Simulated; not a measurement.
## Run report: LaAs, single-point calculation

- system: LaAs (Fm-3m, 2 atoms in the cell)
- method: DFT, PBEsol, plane waves, PAW, Ueff = 4 eV on La f, no spin polarisation

The structure was built on a prototype by a generator; it need not be a known phase. Figures and captions count atoms from 1; the log counts them from 0 in places.

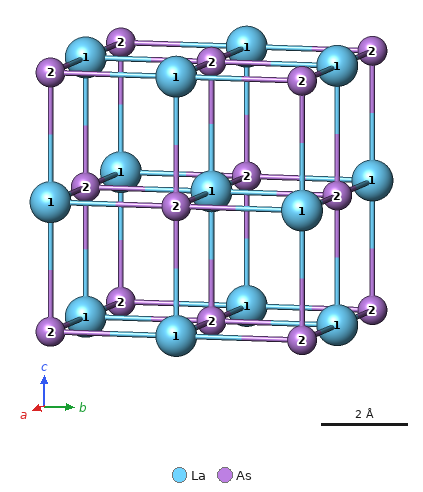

Figure 1. The structure (ball-and-stick view of the cell 4 times as large as that of the calculation, set on its symmetry axes, seen slightly off an axis; atoms are numbered from 1 in the order of the input). Near neighbours in the crystal (not all of them lie inside the picture): La has 6 As at 3.06 Å; As has 6 La at 3.06 Å.

### Input
```yaml
crystal:
  lattice:
    - [0.0, 3.0624999861, 3.0624999861]
    - [3.0624999861, 0.0, 3.0624999861]
    - [3.0624999861, 3.0624999861, 0.0]
  atoms:
    - { symbol: La, position: [0.5, 0.5, 0.5] }
    - { symbol: As, position: [0.0, 0.0, 0.0] }
basis:
  ecutwfc: 420
  ecutrho_ratio: 4
kpoints:
  mp_grid: { grid: [10, 10, 10] }
hamiltonian:
  xc: pbesol
  hubbard: { sites: [{ species: La, l: f, u_eff: 4.0 }], double_counting: fll }
scf:
  occupations: { method: gaussian, width: 0.05 }
output:
  forces: true
  stress: true
```

Run on 4 threads of Intel Xeon @ 2.50GHz (Skylake/Cascade Lake), 32 GiB of memory available, shared host.

Launch command:
```bash
dft run input.yaml --threads 4 --pin off --max-ram 9216MiB --backend cpu --events-out ev --progress --plain --runs-dir out
```

### The program's output
```
La: projections on atomic orbitals take those of the free atom [Kr 4d10] 4f0 5s2 5p6 5d1 6s2, of charge +0.00 (hamiltonian.pseudopotentials.projection_atoms); the dataset's partial waves leave at most 1.9e-5 of an orbital's norm unspanned inside its sphere
As: projections on atomic orbitals take those of the free atom [Ar] 3d10 4s2 4p3, of charge +0.00 (hamiltonian.pseudopotentials.projection_atoms); the dataset's partial waves leave at most 1.7e-6 of an orbital's norm unspanned inside its sphere
Engine: dft, x86_64-unknown-linux-gnu
Pseudopotentials: kind: paw
Pseudopotential: La, paw, valence charge 11, recommended cutoff 420 eV (normal), La.paw
Pseudopotential: As, paw, valence charge 15, recommended cutoff 420 eV (normal), As.paw
Functional definition: PBEsol
  exchange = pbesol_x
  correlation = pbesol_c
Crystal: 2 atoms, lattice volume = 57.446 Å³
Basis set: ecut = 420 eV, 1139 PW (Γ), exchange–correlation on 60×60×60 points (8 copies of the dense FFT grid, shifted against one another)
Bands: 17, of which v1, the nominal top of the filled ones, is band 13 counted from 1 (12 counted from 0)
Symmetry: 48 space group operations
Space group: Fm-3m (ITA 225), of the structure as read, at distance tolerance 3.9e-5 Å
k-points: 47 of 1000
Non-local potential: La, projectors of the file, l = 0: 3, l = 1: 2, l = 2: 2, l = 3: 3
Non-local potential: As, projectors of the file, l = 0: 2, l = 1: 2, l = 2: 3, l = 3: 1
PAW form: soft (Blöchl's): semilocal exchange-correlation on the pseudo side does not see the compensation charge
PAW frozen core: La, regenerated for the run's functional, and the local potential with it (the file was generated under x = pbe(κ = 0.804, μ = 0.2195149727645171), c = pbe(β = 0.06672455060314922))
PAW frozen core: As, regenerated for the run's functional, and the local potential with it (the file was generated under x = pbe(κ = 0.804, μ = 0.2195149727645171), c = pbe(β = 0.06672455060314922))
PAW one-centre angular grid: La, 590 points (default); XC on 64 Gauss nodes
PAW one-centre angular grid: As, 590 points (default); XC on 64 Gauss nodes
Initial density: superposition of atomic densities (chi_scale 0.1, normalization cell, long waves kept (reshape's long-wave potential 0.00 eV rms))
Initial wavefunctions: pseudopotential atomic-orbital guess
Functional: x = pbesol(κ = 0.804, μ = 0.12345679012345678), c = pbesol(β = 0.046)
iter 1 solved again at ethr=3.09e-3 eV; its pass at ethr=3.10e-3 eV (dr2=8.05e-1 eV) is discarded
SCF iter   1: F=—  HF=-10977.401023 eV  |F-HF|=—  |Δ(HF+E_count)|=         —  Δρ=3.43e-2  dr2=8.11e-1  ethr=3.09e-3  ⟨swp⟩=1.0  Hψ=4477  notcnv=0
preconditioner: auto → none  [insulator: Δε(μ)=0.115 eV  Ē_g=11.847 eV  σ=0.050 eV  W_gap=0.89  n_scr=14 (ndim 8)  ℏωp=18.3 eV  f_vac=0.000  D(μ)=0.10/eV (n_scr^D=0)  ε∞_Penn≈3.4]
SCF iter   2: F=—  HF=-10977.178350 eV  |F-HF|=—  |Δ(HF+E_count)|=   2.23e-1  Δρ=1.59e-2  dr2=1.84e-1  ethr=3.09e-3  ⟨swp⟩=5.0  Hψ=1987  notcnv=0
SCF iter   3: F=—  HF=-10977.128583 eV  |F-HF|=—  |Δ(HF+E_count)|=   4.98e-2  Δρ=8.19e-3  dr2=2.82e-2  ethr=7.10e-4  ⟨swp⟩=3.8  Hψ=1805  notcnv=0
SCF iter   4: F=—  HF=-10977.123146 eV  |F-HF|=—  |Δ(HF+E_count)|=   5.44e-3  Δρ=1.72e-3  dr2=1.33e-3  ethr=1.08e-4  ⟨swp⟩=2.2  Hψ=1162  notcnv=0
SCF iter   5: F=—  HF=-10977.123052 eV  |F-HF|=—  |Δ(HF+E_count)|=   9.37e-5  Δρ=1.87e-4  dr2=1.35e-5  ethr=5.11e-6  ⟨swp⟩=3.0  Hψ=1244  notcnv=0
SCF iter   6: F=—  HF=-10977.123057 eV  |F-HF|=—  |Δ(HF+E_count)|=   5.03e-6  Δρ=1.39e-5  dr2=1.58e-7  ethr=5.20e-8  ⟨swp⟩=2.0  Hψ=1238  notcnv=0
SCF iter   7: F=-10977.123057 eV  HF=-10977.123057 eV  |F-HF|=5.00e-10  |Δ(HF+E_count)|=   4.90e-8  Δρ=2.34e-6  dr2=2.28e-9  ethr=3.85e-10  ⟨swp⟩=4.7  Hψ=2952  notcnv=0
SCF 1 converged in 7 iterations: F = -10977.123057 eV  dr2 = 2.28e-9
  greatest PAW one-centre occupation: 0.999 electrons in one spin orbital (limit 2), on the As atom at site 1 (counted from 0), in its partial waves of l = 2
```

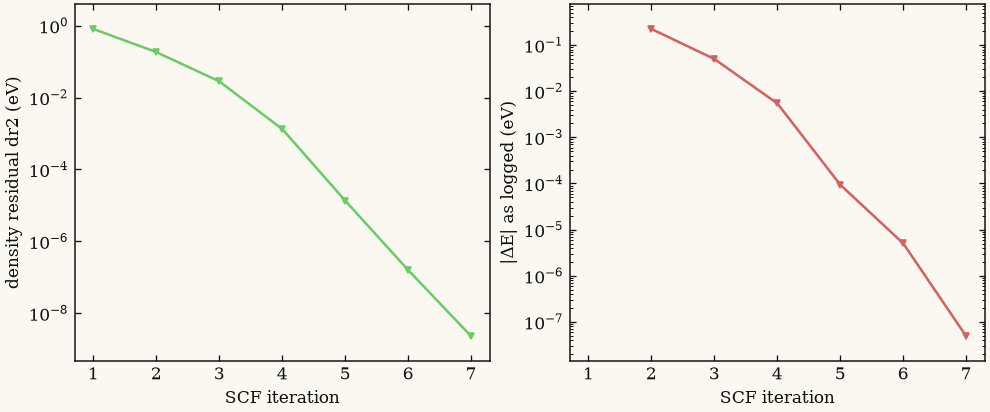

Figure 2. Convergence of the self-consistent field: density residual dr2 and size of the energy change against the SCF iteration. The residual falls at every step.

```
SCF converged after 7 iterations
Free energy (F): -10977.123057 eV
Harris-Foulkes:  -10977.123057 eV  (|F-HF|=5.00e-10)
Internal energy: -10977.122698 eV  (E = F + TS)
E sigma→0 (E₀):  -10977.122878 eV
Entropy (-TS):   -0.000359 eV (-0.179 meV/atom)
Fermi energy:    10.154010 eV
--- Per-component energies (eV) ---
  E_band       = -266.297588
  E_kinetic    = 296.200277
  E_local      = -2221.717898  (includes V_loc(G=0)·N_el)
  E_nonlocal   = -573.208680
  E_hartree    = 1146.495142
  E_xc         = -218.105476
  E_vxc        = -227.834083  (∫ρ·V_xc dr)
  E_hubbard    = 0.173644  (on-site DFT+U / exact-exchange correction)
  E_vhub       = 0.172202  (the Hubbard potential's part of the band-sum identity)
  E_paw        = -7120.639516  (= ΣΔE_a)
  E_vpaw       = 167.100689  (= ΣTr[D̂ρ^β])
  E_aug_tail   = 0.000010  (compensation charges beyond the density's cutoff)
  E_ewald      = -2287.456139
  E_core_change = 1.135938  (= ΣΔE_core)
  E_smearing   = -0.000359  (= −TS)
  E_closure    = -0.000000  (closes the sum)
  Σ components = -10977.123057   (vs F -10977.123057, Δ=0.00e0)
--- Forces (eV/Å), atoms counted from 1 ---
  atom   1  La     0.00000000    -0.00000000     0.00000000
  atom   2  As    -0.00000000     0.00000000    -0.00000000
  max |Σ_I F_I| component: 1.14e-29 eV/Å
--- Stress (GPa, compression-positive) ---
       -0.083097      -0.000000      -0.000000
       -0.000000      -0.083097      -0.000000
       -0.000000       0.000000      -0.083097
  P = ⅓ Tr σ = -0.0831 GPa (-0.831 kbar)
Occupation matrices written to [file]
```

### Results in brief

- outcome: converged
- space group (tolerance 0.01 Å): Fm-3m (225)
- electrons treated: 26
- free energy: −10977.1231 eV
- Fermi energy: 10.154 eV
- pressure: −0.08 GPa
- largest force (length of the vector): under 0.001 eV/Å
- wall time: 2 s (CPU time 6.4 s)
- peak memory: 0.5 GiB

### Remarks

Settings chosen away from the usual ones: hamiltonian.xc = "pbesol", hamiltonian.hubbard = {"sites": [{"species": "La", "l": "f", "u_eff": 4.0}], "double_counting": "fll"}.
